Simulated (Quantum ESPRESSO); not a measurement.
# BP, zinc blende or diamond type, strained in the (001) plane, stepped through biaxial strain in the plane, part 2 of 5

Aim: how the results for BP, zinc blende or diamond type, strained in the (001) plane change with biaxial strain in the plane.

Quantum ESPRESSO 7.5; plane-wave DFT, PBE, GBRV ultrasoft pseudopotentials.

So far. Step 2 (Relaxing cell and ions of the reference):  The last row is no step: it is a fresh SCF in the final cell with a new plane-wave basis, +0 meV from the row before.

## Step 3: Variable-cell relaxation, -4 %

What the set-up leaves free in this member is relaxed.

Contents of m0.relax.in:

```
&control
  prefix = 'm0.relax'
  outdir = './out'
  pseudo_dir = './pseudo'
  nstep = 40
  forc_conv_thr = 0.001
  calculation = 'vc-relax'
/
&system
  ibrav = 0
  nat = 4
  ntyp = 2
  ecutwfc = 50
  ecutrho = 250
  occupations = 'fixed'
/
&electrons
  conv_thr = 1e-10
  mixing_beta = 0.6
  electron_maxstep = 120
/
&ions
/
&cell
  cell_dofree = 'z'
  press_conv_thr = 0.3
/
ATOMIC_SPECIES
  B   10.8100  b_pbe_v1.4.uspp.F.UPF
  P   30.9738  p_pbe_v1.5.uspp.F.UPF
CELL_PARAMETERS angstrom
  3.08626407168000 0.00000000000000 0.00000000000000
  0.00000000000000 3.08626407168000 0.00000000000000
  0.00000000000000 0.00000000000000 4.54592572100000
ATOMIC_POSITIONS crystal
  B   0.000000000000 0.000000000000 0.000000000000
  P   0.500000000000 0.000000000000 0.250000559700
  B   0.500000000000 0.500000000000 0.500000000000
  P   0.000000000000 0.500000000000 0.749999440300
K_POINTS automatic
  8 8 6 0 0 0
```

On the command line:

```bash
> OMP_NUM_THREADS=1 mpirun -n 4 pw.x -nk 4 -in m0.relax.in > m0.relax.out
```

Output:

```text
[banner, memory and clock lines left out]
Program PWSCF v.7.5 starts
[citation notice left out]

[...]
Message from routine setup:
[...]
bravais-lattice index     =            0
     lattice parameter (alat)  =       5.8322  a.u.
     unit-cell volume          =     292.2033 (a.u.)^3
     number of atoms/cell      =            4
     number of atomic types    =            2
     number of electrons       =        16.00
     number of Kohn-Sham states=            8
     kinetic-energy cutoff     =      50.0000  Ry
     charge density cutoff     =     250.0000  Ry
     scf convergence threshold =      1.0E-10
     mixing beta               =       0.6000
     number of iterations used =            8  plain     mixing
     energy convergence thresh.=      1.0E-04
     force convergence thresh. =      1.0E-03
     press convergence thresh. =      3.0E-01
     Exchange-correlation=  SLA  PW   PBX  PBC
                           (   1   4   3   4   0   0   0)
     nstep                     =           40

[...]
PseudoPot. # 1 for B  read from file:
     ./pseudo/b_pbe_v1.4.uspp.F.UPF
     Pseudo is Ultrasoft + core correction, Zval =  3.0
     Generated by new atomic code, or converted to UPF format
     Using radial grid of  781 points,  4 beta functions with:
                l(1) =   0
                l(2) =   0
                l(3) =   1
                l(4) =   1
     Q(r) pseudized with  8 coefficients,  rinner =    1.100   1.100   1.100

     PseudoPot. # 2 for P  read from file:
     ./pseudo/p_pbe_v1.5.uspp.F.UPF
     Pseudo is Ultrasoft + core correction, Zval =  5.0
     Generated by new atomic code, or converted to UPF format
     Using radial grid of  903 points,  6 beta functions with:
                l(1) =   0
                l(2) =   0
                l(3) =   1
                l(4) =   1
                l(5) =   2
                l(6) =   2
     Q(r) pseudized with  8 coefficients,  rinner =    1.300   1.300   1.300
                                                       1.300   1.300

     atomic species   valence    mass     pseudopotential
     B                 3.00    10.81000     B ( 1.00)
     P                 5.00    30.97380     P ( 1.00)

      8 Sym. Ops. (no inversion) found

[...]
number of k points=    60
[...]
Dense  grid:    19547 G-vectors     FFT dimensions: (  30,  30,  45)

     Smooth grid:    13967 G-vectors     FFT dimensions: (  27,  27,  40)

     Initial potential from superposition of free atoms

     starting charge      15.9991, renormalised to      16.0000
     Starting wfcs are   16 randomized atomic wfcs

     per-process dynamical memory:    25.5 Mb

     Self-consistent Calculation

     iteration #  1     ecut=    50.00 Ry     beta= 0.60
     Davidson diagonalization with overlap
     ethr =  1.00E-02,  avg # of iterations =  2.0

     total energy              =     -43.87943523 Ry
     estimated scf accuracy    <       0.33479524 Ry

     iteration #  2     ecut=    50.00 Ry     beta= 0.60
[...]
total energy              =     -43.92988858 Ry
     estimated scf accuracy    <       0.01365133 Ry

     iteration #  3     ecut=    50.00 Ry     beta= 0.60
[...]
total energy              =     -43.93089588 Ry
     estimated scf accuracy    <       0.00189188 Ry

     iteration #  4     ecut=    50.00 Ry     beta= 0.60
[...]
total energy              =     -43.93150553 Ry
     estimated scf accuracy    <       0.00015762 Ry

     iteration #  5     ecut=    50.00 Ry     beta= 0.60
[...]
total energy              =     -43.93154999 Ry
     estimated scf accuracy    <       0.00035879 Ry

     iteration #  6     ecut=    50.00 Ry     beta= 0.60
[...]
total energy              =     -43.93148853 Ry
     estimated scf accuracy    <       0.00018116 Ry

[...]
iteration # 14     ecut=    50.00 Ry     beta= 0.60
[...]
total energy              =     -43.93150623 Ry
     estimated scf accuracy    <          2.7E-09 Ry

     iteration # 15     ecut=    50.00 Ry     beta= 0.60
[...]
total energy              =     -43.93150623 Ry
     estimated scf accuracy    <          1.6E-10 Ry

     iteration # 16     ecut=    50.00 Ry     beta= 0.60
[...]
total energy              =     -43.93150623 Ry
     estimated scf accuracy    <          4.1E-10 Ry

     iteration # 17     ecut=    50.00 Ry     beta= 0.60
[...]
End of self-consistent calculation

          k = 0.0000 0.0000 0.0000 (  1787 PWs)   bands (ev):

    -5.8687  -0.8997   1.0505   6.1989   6.1989   9.9898  10.4242  10.4242

          k = 0.0000 0.0000 0.1132 (  1755 PWs)   bands (ev):

    -5.7004  -1.8972   2.2580   6.3577   6.3577   9.4453   9.7562   9.7562

[...]
highest occupied level (ev):    10.4242

!    total energy              =     -43.93150623 Ry
     estimated scf accuracy    <          3.3E-11 Ry

     The total energy is the sum of the following terms:
     one-electron contribution =      14.92771104 Ry
     hartree contribution      =       2.39211138 Ry
     xc contribution           =     -18.19622575 Ry
     ewald contribution        =     -43.05510291 Ry

     convergence has been achieved in  17 iterations

     Forces acting on atoms (cartesian axes, Ry/au):

     atom    1 type  1   force =     0.00000000    0.00000000    0.00000000
     atom    2 type  2   force =     0.00000000    0.00000000    0.00000027
     atom    3 type  1   force =     0.00000000    0.00000000    0.00000000
     atom    4 type  2   force =     0.00000000    0.00000000   -0.00000027

     Total force =     0.000000     Total SCF correction =     0.000001
     SCF correction compared to forces is large: reduce conv_thr to get better values

     Computing stress (Cartesian axis) and pressure

          total   stress  (Ry/bohr**3)                   (kbar)     P=      153.69
   0.00132375  -0.00000000   0.00000000          194.73       -0.00        0.00
  -0.00000000   0.00132375   0.00000000           -0.00      194.73        0.00
   0.00000000   0.00000000   0.00048679            0.00        0.00       71.61

     BFGS Geometry Optimization
     Energy error            =      1.7E-03 Ry
     Gradient error          =      2.7E-07 Ry/Bohr
     Cell gradient error     =      7.2E+01 kbar

     number of scf cycles    =   1
     number of bfgs steps    =   0

     enthalpy           new  =     -43.9315062349 Ry

     new trust radius        =       0.0416054581 bohr
     new conv_thr            =            1.0E-10 Ry

     new unit-cell volume =    295.75930 a.u.^3 (    43.82701 Ang^3 )
     density =      3.16625 g/cm^3

CELL_PARAMETERS (angstrom)
   3.086264072   0.000000000   0.000000000
   0.000000000   3.086264072   0.000000000
   0.000000000   0.000000000   4.601248004

ATOMIC_POSITIONS (crystal)
B                0.0000000000        0.0000000000        0.0000000000
P                0.5000000000        0.0000000000        0.2500005908
B                0.5000000000        0.5000000000        0.5000000000
P                0.0000000000        0.5000000000        0.7499994092

[...]
NEW-OLD atomic charge density approx. for the potential
     New effective cutoffs (rho, wfc):  249.77   49.99

     per-process dynamical memory:    46.2 Mb

[...]
!    total energy              =     -43.93261898 Ry
[...]
Total force =     0.000001     Total SCF correction =     0.000000
[...]
number of bfgs steps    =   1
[...]
new trust radius        =       0.0168141358 bohr
[...]
!    total energy              =     -43.93272253 Ry
[...]
Total force =     0.000000     Total SCF correction =     0.000000
[...]
number of bfgs steps    =   2
[...]
new trust radius        =       0.0003431619 bohr
[...]
!    total energy              =     -43.93272257 Ry
[...]
Total force =     0.000000     Total SCF correction =     0.000000
[...]
Self-consistent Calculation

     iteration #  1     ecut=    50.00 Ry     beta= 0.60
     Davidson diagonalization with overlap
     ethr =  1.00E-06,  avg # of iterations = 12.4

     total energy              =     -43.86477117 Ry
     estimated scf accuracy    <       0.36157297 Ry

[...]
iteration # 16     ecut=    50.00 Ry     beta= 0.60
[...]
End of self-consistent calculation

          k = 0.0000 0.0000 0.0000 (  1787 PWs)   bands (ev):

    -5.9513  -1.1869   0.8035   6.1481   6.1481   9.6243  10.2489  10.2489

          k = 0.0000 0.0000 0.1112 (  1792 PWs)   bands (ev):

    -5.7890  -2.1280   1.9543   6.3018   6.3018   9.0701   9.5968   9.5968

[...]
highest occupied level (ev):    10.2489

!    total energy              =     -43.93274023 Ry
     estimated scf accuracy    <          2.8E-13 Ry

     The total energy is the sum of the following terms:
     one-electron contribution =      14.61861273 Ry
     hartree contribution      =       2.41494260 Ry
     xc contribution           =     -18.14585693 Ry
     ewald contribution        =     -42.82043863 Ry

     convergence has been achieved in  16 iterations

     Forces acting on atoms (cartesian axes, Ry/au):

     atom    1 type  1   force =     0.00000000    0.00000000    0.00000000
     atom    2 type  2   force =     0.00000000    0.00000000   -0.00000002
     atom    3 type  1   force =     0.00000000    0.00000000    0.00000000
     atom    4 type  2   force =     0.00000000    0.00000000    0.00000002

     Total force =     0.000000     Total SCF correction =     0.000000
     SCF correction compared to forces is large: reduce conv_thr to get better values

     Computing stress (Cartesian axis) and pressure

          total   stress  (Ry/bohr**3)                   (kbar)     P=      117.34
   0.00119668   0.00000000   0.00000000          176.04        0.00        0.00
   0.00000000   0.00119668   0.00000000            0.00      176.04        0.00
   0.00000000   0.00000000  -0.00000039            0.00        0.00       -0.06

[...]
```

Run time: 19 s. Hardware: 4 MPI ranks of Intel Xeon 6975P-C (Granite Rapids), shared host; peak memory 0.33 GiB; 76 s of CPU time.

The steps of the relaxation:

| step | energy less that of the first step (eV) | largest force (eV/Å) | volume (Å³) |
| --- | --- | --- | --- |
| 1 | 0.0000 | 0.0000 | 43.30 |
| 2 | -0.0151 | 0.0000 | 43.83 |
| 3 | -0.0165 | 0.0000 | 44.04 |
| 4 | -0.0165 | 0.0000 | 44.05 |
| 5 | -0.0168 | 0.0000 | 44.05 |

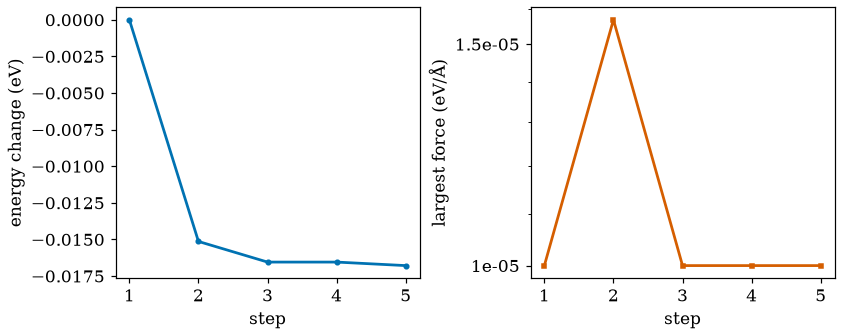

Energy and largest force along the relaxation.

| conventional cell, symmetrised | before | after | change |
| --- | --- | --- | --- |
| a (Å) | 3.086 | 3.086 | +0.0 % |
| b (Å) | 3.086 | 3.086 | +0.0 % |
| c (Å) | 4.546 | 4.624 | +1.7 % |
| volume (Å³/atom) | 10.83 | 11.01 | +1.7 % |

 The last row is no step: it is a fresh SCF in the final cell with a new plane-wave basis, -0 meV from the row before.

Read from the output:

```
free energy                    : -597.7354 eV
valence top, on the run's zero : 10.25 eV
```

## Step 4: Ground state, -4 %

The self-consistent run of this member.

Contents of m0.scf.in:

```
&control
  prefix = 'm0.scf'
  outdir = './out'
  pseudo_dir = './pseudo'
  calculation = 'scf'
  tprnfor = .true.
/
&system
  ibrav = 0
  nat = 4
  ntyp = 2
  ecutwfc = 40
  ecutrho = 200
  occupations = 'fixed'
  nbnd = 12
/
&electrons
  conv_thr = 1e-09
  mixing_beta = 0.6
  electron_maxstep = 120
/
ATOMIC_SPECIES
  B   10.8100  b_pbe_v1.4.uspp.F.UPF
  P   30.9738  p_pbe_v1.5.uspp.F.UPF
CELL_PARAMETERS angstrom
  3.08626407200000 0.00000000000000 0.00000000000000
  0.00000000000000 3.08626407200000 0.00000000000000
  0.00000000000000 0.00000000000000 4.62420137800000
ATOMIC_POSITIONS crystal
  B   0.000000000000 0.000000000000 0.000000000000
  P   0.500000000000 0.000000000000 0.250000686200
  B   0.500000000000 0.500000000000 0.500000000000
  P   0.000000000000 0.500000000000 0.749999313800
K_POINTS automatic
  8 8 6 0 0 0
```

On the command line:

```bash
> OMP_NUM_THREADS=1 mpirun -n 4 pw.x -nk 4 -in m0.scf.in > m0.scf.out
```

Output:

```text
[banner, memory and clock lines left out]
Program PWSCF v.7.5 starts
[citation notice left out]

[...]
Message from routine setup:
[...]
bravais-lattice index     =            0
     lattice parameter (alat)  =       5.8322  a.u.
     unit-cell volume          =     297.2347 (a.u.)^3
     number of atoms/cell      =            4
     number of atomic types    =            2
     number of electrons       =        16.00
     number of Kohn-Sham states=           12
     kinetic-energy cutoff     =      40.0000  Ry
     charge density cutoff     =     200.0000  Ry
     scf convergence threshold =      1.0E-09
     mixing beta               =       0.6000
     number of iterations used =            8  plain     mixing
     Exchange-correlation=  SLA  PW   PBX  PBC
                           (   1   4   3   4   0   0   0)

[...]
PseudoPot. # 1 for B  read from file:
     ./pseudo/b_pbe_v1.4.uspp.F.UPF
     Pseudo is Ultrasoft + core correction, Zval =  3.0
     Generated by new atomic code, or converted to UPF format
     Using radial grid of  781 points,  4 beta functions with:
                l(1) =   0
                l(2) =   0
                l(3) =   1
                l(4) =   1
     Q(r) pseudized with  8 coefficients,  rinner =    1.100   1.100   1.100

     PseudoPot. # 2 for P  read from file:
     ./pseudo/p_pbe_v1.5.uspp.F.UPF
     Pseudo is Ultrasoft + core correction, Zval =  5.0
     Generated by new atomic code, or converted to UPF format
     Using radial grid of  903 points,  6 beta functions with:
                l(1) =   0
                l(2) =   0
                l(3) =   1
                l(4) =   1
                l(5) =   2
                l(6) =   2
     Q(r) pseudized with  8 coefficients,  rinner =    1.300   1.300   1.300
                                                       1.300   1.300

     atomic species   valence    mass     pseudopotential
     B                 3.00    10.81000     B ( 1.00)
     P                 5.00    30.97380     P ( 1.00)

      8 Sym. Ops. (no inversion) found

[...]
number of k points=    60
[...]
Dense  grid:    14207 G-vectors     FFT dimensions: (  27,  27,  40)

     Smooth grid:    10207 G-vectors     FFT dimensions: (  24,  24,  36)

     Initial potential from superposition of free atoms

     starting charge      15.9991, renormalised to      16.0000
     Starting wfcs are   16 randomized atomic wfcs

     per-process dynamical memory:    19.9 Mb

     Self-consistent Calculation

     iteration #  1     ecut=    40.00 Ry     beta= 0.60
     Davidson diagonalization with overlap
     ethr =  1.00E-02,  avg # of iterations =  3.7

     total energy              =     -43.86702455 Ry
     estimated scf accuracy    <       0.35013524 Ry

     iteration #  2     ecut=    40.00 Ry     beta= 0.60
[...]
total energy              =     -43.92944545 Ry
     estimated scf accuracy    <       0.02562670 Ry

     iteration #  3     ecut=    40.00 Ry     beta= 0.60
[...]
total energy              =     -43.93213488 Ry
     estimated scf accuracy    <       0.00183293 Ry

     iteration #  4     ecut=    40.00 Ry     beta= 0.60
[...]
total energy              =     -43.93241634 Ry
     estimated scf accuracy    <       0.00019375 Ry

     iteration #  5     ecut=    40.00 Ry     beta= 0.60
[...]
total energy              =     -43.93255292 Ry
     estimated scf accuracy    <       0.00002792 Ry

     iteration #  6     ecut=    40.00 Ry     beta= 0.60
[...]
total energy              =     -43.93256028 Ry
     estimated scf accuracy    <       0.00000044 Ry

     iteration #  7     ecut=    40.00 Ry     beta= 0.60
[...]
total energy              =     -43.93256073 Ry
     estimated scf accuracy    <       0.00000046 Ry

     iteration #  8     ecut=    40.00 Ry     beta= 0.60
[...]
total energy              =     -43.93256083 Ry
     estimated scf accuracy    <          2.6E-09 Ry

     iteration #  9     ecut=    40.00 Ry     beta= 0.60
[...]
End of self-consistent calculation

          k = 0.0000 0.0000 0.0000 (  1277 PWs)   bands (ev):

    -5.9510  -1.1867   0.8038   6.1484   6.1484   9.6247  10.2494  10.2494
    11.7058  12.2334  13.4603  13.4603

          k = 0.0000 0.0000 0.1112 (  1265 PWs)   bands (ev):

    -5.7887  -2.1277   1.9547   6.3020   6.3020   9.0706   9.5972   9.5972
    11.6925  12.6251  13.4737  14.3224

[...]
highest occupied, lowest unoccupied level (ev):    10.2494   11.0131

!    total energy              =     -43.93256084 Ry
     estimated scf accuracy    <          8.0E-11 Ry

     The total energy is the sum of the following terms:
     one-electron contribution =      14.61915347 Ry
     hartree contribution      =       2.41480490 Ry
     xc contribution           =     -18.14608057 Ry
     ewald contribution        =     -42.82043863 Ry

     convergence has been achieved in   9 iterations

     Forces acting on atoms (cartesian axes, Ry/au):

     atom    1 type  1   force =     0.00000000    0.00000000    0.00000000
     atom    2 type  2   force =     0.00000000    0.00000000   -0.00000307
     atom    3 type  1   force =     0.00000000    0.00000000    0.00000000
     atom    4 type  2   force =     0.00000000    0.00000000    0.00000307

     Total force =     0.000004     Total SCF correction =     0.000007
     SCF correction compared to forces is large: reduce conv_thr to get better values

[...]
```

Wall time 4 s (4 MPI ranks); peak memory 0.28 GiB; 15 s of CPU time.

Read from the output:

| Property | Result |
| --- | --- |
| free energy | -597.7329 eV |
| conduction bottom, on the run's zero | 11.01 eV |
| gap by band count | 0.7638 eV |

(Part 2 of 5 ends here.)

[Logs are printed without paths, hosts, clocks, repeated set-up lines and the standing remarks that a program may print on its own settings, such as how far it seeks lower states.]

[Hosts, paths, dates, database ids (printed as entryN), source tags and the programs' standing remarks are cut or masked in the printed files.]

[Maps of the electrostatic potential energy from the unnamed code leave out the sawtooth potential of an applied field or a dipole correction, so their vacuum need not be flat; planar profiles and work functions include it.]
